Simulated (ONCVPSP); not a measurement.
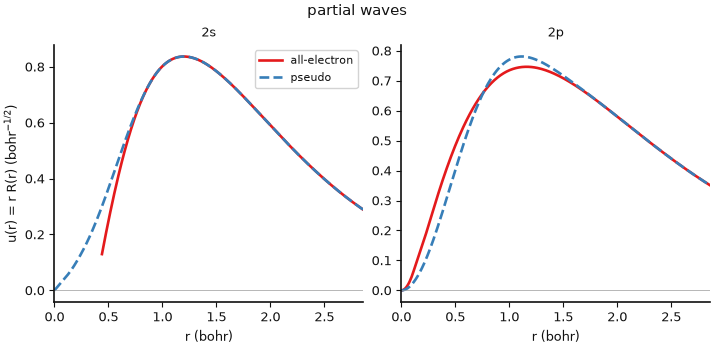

Fig. 1: Pseudo-waves (dashed) against the all-electron radial functions (solid). The innermost oscillations of some all-electron curves aren't drawn. Reference configuration 2s2 2p1.5.

- Matching radii: 2s at 0.90 bohr; 2p at 2.05 bohr. The curves merge smoothly, so the plot gives these only roughly.
- Nodes of the pseudo-waves: 2s has no node; 2p has no node. The potential isn't sound: its ghost test gives GHOST(-) flagged for s at -245.4 eV; no localised positive-energy state flagged (flags above 300 eV left out).

## Run report: C, pseudopotential generation

System: carbon (C, Z = 6), core [He], reference valence 2s2 2p1.5 (an ion of charge +0.5), valence charge 4.
Method: ONCV potential, PBEsol, non-relativistic, made with ONCVPSP 4.0.1.

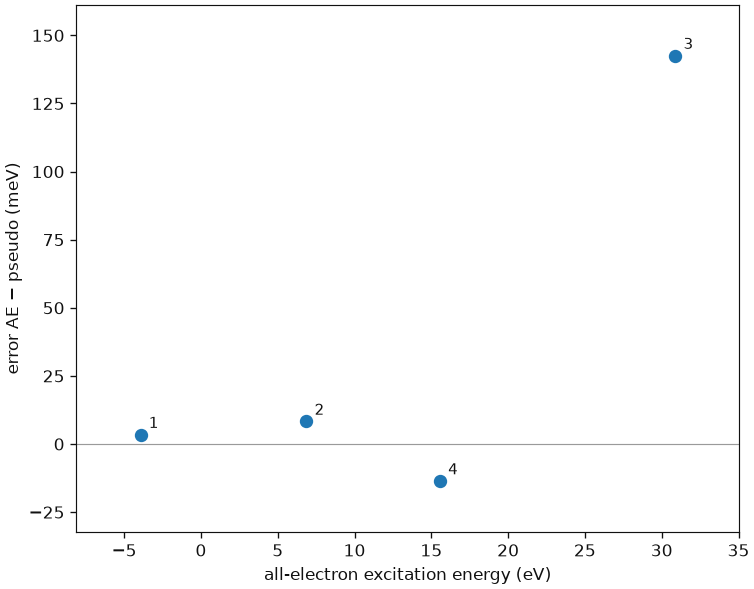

Fig. 2: Errors, all-electron minus pseudo, of the energies of valence configurations relative to the unpolarised reference 2s2 2p1.5. Points: 1 = 2s2 2p2; 2 = 2s2 2p1; 3 = 2s2 2p0; 4 = 2s1 2p2.

- Worst configuration: 2s2 2p0 (charge +2): the error is +143 meV on an all-electron energy of +30.88 eV relative to the reference, or 0.46 %.
- Errors in meV: 2s2 2p2: +3.5; 2s2 2p1: +8.3; 2s2 2p0: +143; 2s1 2p2: -14.
- Configurations within 10 meV and within 50 meV: 2 and 3 of 4.

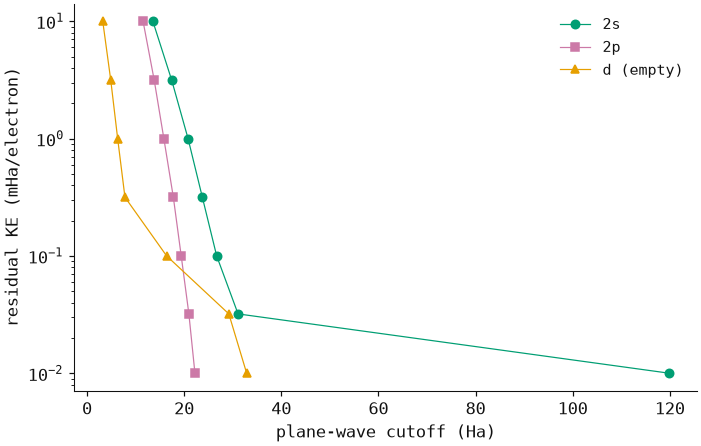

Fig. 3: Residual kinetic energy of the pseudo-waves (the first of each channel, and further valence shells) beyond the plane-wave cutoff, as the generator prints it.

- Cutoffs for the occupied states: 21 Ha for 1 mHa and 27 Ha for 0.1 mHa per electron. The first is set by 2s.
- Hardest wave at 1 mHa per electron: 2s, with rc = 0.90 bohr and qcut = 9.4 1/bohr. The optimisation minimises, but can't always remove, the kinetic energy above qcut²/2 = 44.2 Ha, and a larger rc would as a rule soften the wave at some cost in transferability.
- Cutoffs for 1 mHa per electron: 2s: 21 Ha; 2p: 16 Ha; d (empty): 6.3 Ha.

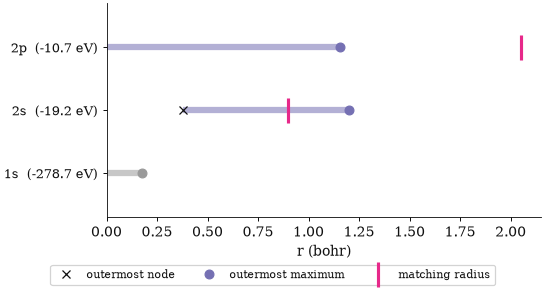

Fig. 4: Outer shells of the all-electron reference atom: each bar runs from the outermost node (or the nucleus) to the outermost maximum of u(r); the tick is the radius chosen for the pseudo-wave. Shells without a tick have no pseudo-wave of their own. Levels, nodes and maxima are from ld1.x, non-relativistic.

- Radii against the shells: 2s: 0.90 bohr, between node and maximum; 2p: 2.05 bohr, outside the maximum.

Input and output of the run follow.

Input file:
```
# ATOM AND REFERENCE CONFIGURATION
# atsym  z   nc   nv     iexc    psfile
  C 6.00    1    2  -116133      upf
#
#   n    l    f
    1    0    2.00
    2    0    2.00
    2    1    1.50
#
# PSEUDOPOTENTIAL AND OPTIMIZATION
# lmax
    2
#
#   l,   rc,      ep,       ncon, nbas, qcut
    0    0.90    0.00    3    7    9.40
    1    2.05    0.00    4    8    7.40
    2    2.20    0.34    4    7    3.70
#
# LOCAL POTENTIAL
# lloc, lpopt,  rc(5),   dvloc0
    4    5    0.65    2.00
#
# VANDERBILT-KLEINMAN-BYLANDER PROJECTORs
# l, nproj, debl
    0    3    2.30
    1    3    3.20
    2    3    3.40
#
# MODEL CORE CHARGE
# icmod, fcfact, rcfact
    3    5.00    1.65
#
# LOG DERIVATIVE ANALYSIS
# epsh1, epsh2, depsh
   -2.00    5.00    0.02
#
# OUTPUT GRID
# rlmax, drl
    6.00    0.01
#
# TEST CONFIGURATIONS
# ncnf
    4
# nvcnf
#   n    l    f
    2
    2    0    2.00
    2    1    2.00
#
    2
    2    0    2.00
    2    1    1.00
#
    2
    2    0    2.00
    2    1    0.00
#
    2
    2    0    1.00
    2    1    2.00
#
```

The log's header says scalar-relativistic, as this program prints it for non-relativistic runs too.

Run as:
```bash
oncvpspnr.x < C.dat > C.out
```

Log (extracts):
```
ONCVPSP  (Optimized Norm-Conservinng Vanderbilt PSeudopotential)
scalar-relativistic version 4.0.1

#   n    l    f        energy (Ha)
    1    0    2.00    -1.0243095E+01
    2    0    2.00    -7.0726382E-01
    2    1    1.50    -3.9147018E-01

Reference configufation results
  iterations    24
  all-electron total energy (Ha)   -3.74323352D+01

Begin loop to  construct optimized pseudo wave functions
and semi-local pseudopoentials for all angular momenta

   Wellstate for l =  0  n =  4
     eigenvalue =   1.5927
     asymptotic potential =   2.0927
     half-point radius =  3.6322

   Wellstate for l =  0  n =  4
     eigenvalue =   3.8927
     asymptotic potential =   4.3927
     half-point radius =  2.3329

Calculating optimized projector #   1

 for l=   0

    Fraction of norm inside rc  0.154285
    Optimizing pswf for qcut=   9.40 a_B^-1,  ecut=  44.15 Ha
    Residual kinetic energy error=  1.96D-05 Ha

    Energy error per electron        Cutoff
         Ha          eV             Ha
         0.01000     0.27211       13.55
         0.00100     0.02721       20.80
         0.00010     0.00272       26.69
         0.00001     0.00027      119.81

Calculating optimized projector #   2

 for l=   0

    Fraction of norm inside rc  0.049235
    Optimizing pswf for qcut=   9.40 a_B^-1,  ecut=  44.15 Ha
    Residual kinetic energy error=  4.21D-04 Ha

    Energy error per electron        Cutoff
         Ha          eV             Ha
         0.01000     0.27211       12.02
         0.00100     0.02721       23.38
         0.00010     0.00272      144.62
         0.00001     0.00027      299.84

Calculating optimized projector #   3

 for l=   0

    Fraction of norm inside rc  0.062652
    Optimizing pswf for qcut=   9.40 a_B^-1,  ecut=  44.15 Ha
    Residual kinetic energy error=  1.23D-03 Ha

    Energy error per electron        Cutoff
         Ha          eV             Ha
         0.01000     0.27211       16.57
         0.00100     0.02721       50.73
         0.00010     0.00272      314.08
         0.00001     0.00027      552.67

   Wellstate for l =  1  n =  5
     eigenvalue =   2.8085
     asymptotic potential =   3.3085
     half-point radius =  4.0203

   Wellstate for l =  1  n =  6
     eigenvalue =   6.0085
     asymptotic potential =   6.5085
     half-point radius =  3.4955

Calculating optimized projector #   1

 for l=   1

    Fraction of norm inside rc  0.743501
    Optimizing pswf for qcut=   7.40 a_B^-1,  ecut=  27.35 Ha
    Residual kinetic energy error=  4.18D-08 Ha

    Energy error per electron        Cutoff
         Ha          eV             Ha
         0.01000     0.27211       11.54
         0.00100     0.02721       15.82
         0.00010     0.00272       19.39
         0.00001     0.00027       22.22

Calculating optimized projector #   2

 for l=   1

    Fraction of norm inside rc  0.170808
    Optimizing pswf for qcut=   7.40 a_B^-1,  ecut=  27.35 Ha
    Residual kinetic energy error=  4.13D-06 Ha

    Energy error per electron        Cutoff
         Ha          eV             Ha
         0.01000     0.27211       15.34
         0.00100     0.02721       19.81
         0.00010     0.00272       23.27
         0.00001     0.00027       26.41

Calculating optimized projector #   3

 for l=   1

    Fraction of norm inside rc  0.130425
    Optimizing pswf for qcut=   7.40 a_B^-1,  ecut=  27.35 Ha
    Residual kinetic energy error=  1.15D-04 Ha

    Energy error per electron        Cutoff
         Ha          eV             Ha
         0.01000     0.27211       20.39
         0.00100     0.02721       24.48
         0.00010     0.00272       27.64
         0.00001     0.00027       67.97

   Wellstate for l =  2  n =  3
     eigenvalue =   0.3400
     asymptotic potential =   0.8400
     half-point radius =  4.0378

   Wellstate for l =  2  n =  6
     eigenvalue =   3.7400
     asymptotic potential =   4.2400
     half-point radius =  4.2278

   Wellstate for l =  2  n =  7
     eigenvalue =   7.1400
     asymptotic potential =   7.6400
     half-point radius =  3.7062

Calculating optimized projector #   1

 for l=   2

    Fraction of norm inside rc  0.221643
    Optimizing pswf for qcut=   3.70 a_B^-1,  ecut=   6.84 Ha
    Residual kinetic energy error=  6.43D-04 Ha

    Energy error per electron        Cutoff
         Ha          eV             Ha
         0.01000     0.27211        3.24
         0.00100     0.02721        6.31
         0.00010     0.00272       16.38
         0.00001     0.00027       32.87

Calculating optimized projector #   2

 for l=   2

    Fraction of norm inside rc  0.153162
    Optimizing pswf for qcut=   3.70 a_B^-1,  ecut=   6.84 Ha
    Residual kinetic energy error=  9.30D-02 Ha

    Energy error per electron        Cutoff
         Ha          eV             Ha
         0.01000     0.27211        9.93
         0.00100     0.02721       25.77
         0.00010     0.00272       44.42
         0.00001     0.00027       50.38

Calculating optimized projector #   3

 for l=   2

    Fraction of norm inside rc  0.134076
    Optimizing pswf for qcut=   3.70 a_B^-1,  ecut=   6.84 Ha
    Residual kinetic energy error=  1.70D+00 Ha

    Energy error per electron        Cutoff
         Ha          eV             Ha
         0.01000     0.27211       13.85
         0.00100     0.02721       23.77
         0.00010     0.00272       39.83
         0.00001     0.00027       60.49

Construct Vanderbilt / Kleinmman-Bylander projectors

B matrix Hermiticity error, ll=   0
   1   2    7.2142E-08
   1   3    2.2953E-07
   2   3    6.4726E-08

  Orthonormal projector coefficients -7.6485E+01  1.3901E+01  3.5477E+00

B matrix Hermiticity error, ll=   1
   1   2    2.5327E-08
   1   3    1.0661E-07
   2   3    8.7773E-08

  Orthonormal projector coefficients  1.7770E+01 -1.2371E+00 -6.9755E-01

B matrix Hermiticity error, ll=   2
   1   2    5.4093E-08
   1   3    7.5415E-08
   2   3    1.0137E-07

  Orthonormal projector coefficients -2.4858E+00  1.3531E+00 -1.1743E+00

Model core correction analysis
  based on d2Exc/dn_idn_j

d2excae - all-electron derivatives

   -5.538686D-02   -4.946335D-02
   -4.946786D-02   -4.806765D-02

d2excps - pseudofunction derivatives with no core correction

   -5.551624D-02   -5.235717D-02
   -5.235896D-02   -5.066831D-02

rms 2nd derivative error    2.424500E-03

rmatch, rhocmatch    0.5784    2.3021

Teter function model core charge with specified parameters

d2excps - pseudofunction derivatives with core correction

   -5.301090D-02   -4.925574D-02
   -4.925894D-02   -4.697230D-02

rms 2nd derivative error    1.316408E-03

Pseudoatom total energy   -5.212048

Diagnostic tests using Vanderbilt-Kleinman-Bylander pseudopotentials
  1 or more projectors used as specified by nproj input data

   l    rcore       rmatch      e in        delta e   norm test  slope test

   0   0.9004558   0.9277956  -0.7072638  -0.0000312   0.9999422   1.0000635
   0   0.9004558   0.9277956   1.5927362   0.0005736   0.9998391   0.9998391
   0   0.9004558   0.9277956   3.8927362   0.0011791   0.9999124   0.9999124

   1   2.0558137   2.1182327  -0.3914702   0.0000000   1.0000000   1.0000000
   1   2.0558137   2.1182327   2.8085298   0.0000001   1.0000000   1.0000000
   1   2.0558137   2.1182327   6.0085298   0.0000003   1.0000000   1.0000000

   2   2.2088160   2.2758804   0.3400000  -0.0000000   1.0000001   1.0000001
   2   2.2088160   2.2758804   3.7400000   0.0000001   1.0000001   1.0000001
   2   2.2088160   2.2758804   7.1400000   0.0000005   0.9999998   0.9999998

 Testing for bound ghosts
   n   l    E NL Schr. Eq   E Basis Diag.   E Cutoff

       0                       -9.016576    320.26  WARNING - GHOST(-)
   1   0       -0.707295       -0.579181    320.26

   2   1       -0.391470       -0.390736     93.42

   3   2       -0.015529        0.136601     70.13

 Testing for highly-localized positive-energy ghosts
       l    <radius>/rc     E Basis Diag.   E Cutoff

       0        0.817954      188.656300    320.26  WARNING - GHOST(+)

       1        0.984004       46.180180     93.42  WARNING - GHOST(+)

Test configuration 0

   n   l     f        eae           eps        diff
   1   0  2.0000  -10.24309488
   2   0  2.0000   -0.70726382   -0.70729506   -3.12D-05
   2   1  1.5000   -0.39147018   -0.39147018    0.00D+00

    Total energies and differences
      AE_ref= -3.74323352D+01  AE_tst= -3.74323352D+01  dif=  0.00D+00
      PS_ref= -5.21204811D+00  PS_tst= -5.21204811D+00  dif=  0.00D+00
      PSP excitation error=  0.00D+00

Test configuration 1

   n   l     f        eae           eps        diff
   1   0  2.0000   -9.99301623
   2   0  2.0000   -0.50113626   -0.50115619   -1.99D-05
   2   1  2.0000   -0.19244573   -0.19282269   -3.77D-04

    Total energies and differences
      AE_ref= -3.74323352D+01  AE_tst= -3.75769216D+01  dif= -1.45D-01
      PS_ref= -5.21204811D+00  PS_tst= -5.35676225D+00  dif= -1.45D-01
      PSP excitation error=  1.28D-04

Test configuration 2

   n   l     f        eae           eps        diff
   1   0  2.0000  -10.54342489
   2   0  2.0000   -0.94101341   -0.94046052    5.53D-04
   2   1  1.0000   -0.62143768   -0.61998806    1.45D-03

    Total energies and differences
      AE_ref= -3.74323352D+01  AE_tst= -3.71803097D+01  dif=  2.52D-01
      PS_ref= -5.21204811D+00  PS_tst= -4.96032885D+00  dif=  2.52D-01
      PSP excitation error=  3.06D-04

Test configuration 3

   n   l     f        eae           eps        diff
   1   0  2.0000  -11.28167380
   2   0  2.0000   -1.47586036   -1.47080032    5.06D-03

    Total energies and differences
      AE_ref= -3.74323352D+01  AE_tst= -3.62975206D+01  dif=  1.13D+00
      PS_ref= -5.21204811D+00  PS_tst= -4.08247655D+00  dif=  1.13D+00
      PSP excitation error=  5.24D-03

Test configuration 4

   n   l     f        eae           eps        diff
   1   0  2.0000  -10.55289711
   2   0  1.0000   -0.94490048   -0.94632305   -1.42D-03
   2   1  2.0000   -0.62535267   -0.62605373   -7.01D-04

    Total energies and differences
      AE_ref= -3.74323352D+01  AE_tst= -3.68607400D+01  dif=  5.72D-01
      PS_ref= -5.21204811D+00  PS_tst= -4.63995534D+00  dif=  5.72D-01
      PSP excitation error= -4.98D-04
```

Key numbers:

- outcome: generated, with a ghost state
- cutoffs needed: 21 Ha and 27 Ha (the cutoffs at which the residual kinetic energy of the hardest occupied pseudo-wave falls to 1 and 0.1 mHa per electron)
- ghost test: GHOST(-) flagged for s at -245.4 eV; no localised positive-energy state flagged (flags above 300 eV left out)
- largest excitation error: +143 meV (all-electron minus pseudo) for 2s2 2p0, out of 4 test configurations
- rms error of d²Exc/dni dnj: 2.42 mHa without and 1.32 mHa with the model core
- range over which the phases arctan(r R′/R) at the test radius agree within 0.05 rad (a looser test near the poles than one of phase shifts): s: over the whole range computed; p: over the whole range computed; d: over the whole range computed; f: not judged, local potential alone
- hardware: 1 CPU thread, shared host
- wall time: 3.1 s

Remarks:

The potential has a bound ghost state, so it can't be used as it stands.
